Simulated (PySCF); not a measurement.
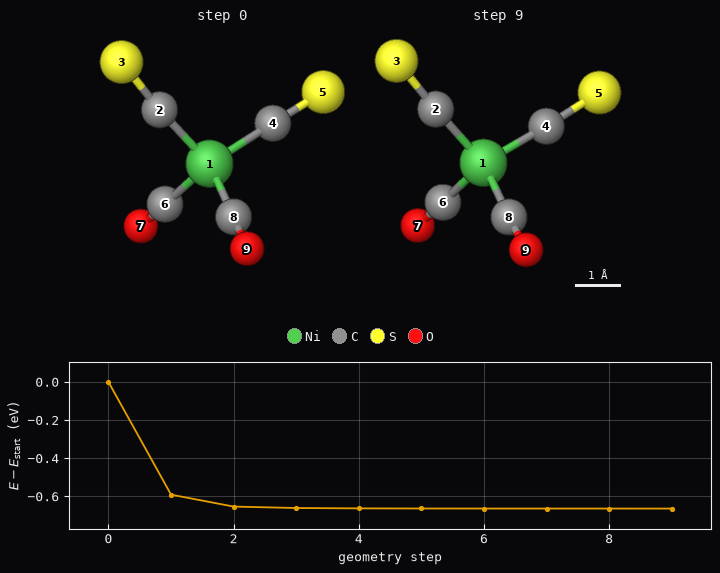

First and last geometry of a relaxation of NiC4S2O2, with the history of the run. The picture is a ball-and-stick view, seen at a tilt.

The start comes from GFN2-xTB. Its atoms were then displaced at random by about 0.03 Å.

All numbers below come from PBE0-D3(BJ)/def2-SVP geometry optimisation, gas phase (PySCF 2.14.0, density-fitted response routines). 

**Read the history and describe the run.**

It converged. The energy falls by 0.664 eV in 9 geometry steps. The largest move after the best rigid fit is that of C4, 0.10 Å. Largest moves by element: C 0.10 Å, O 0.07 Å, Ni 0.06 Å, S 0.03 Å. Some distances before and after: C4–S5 1.436 → 1.542 Å, Ni1–C6 1.916 → 1.823 Å, Ni1–C4 1.874 → 1.787 Å, Ni1–C8 1.744 → 1.824 Å. Among the angles between lasting bonds that change: Ni1–C8–O9 174.2° → 178.1°, C4–Ni1–C8 112.7° → 109.4°, C2–Ni1–C6 106.8° → 110.0°. The run took 4 min on 1 thread of Arm Neoverse N1 (shared host).
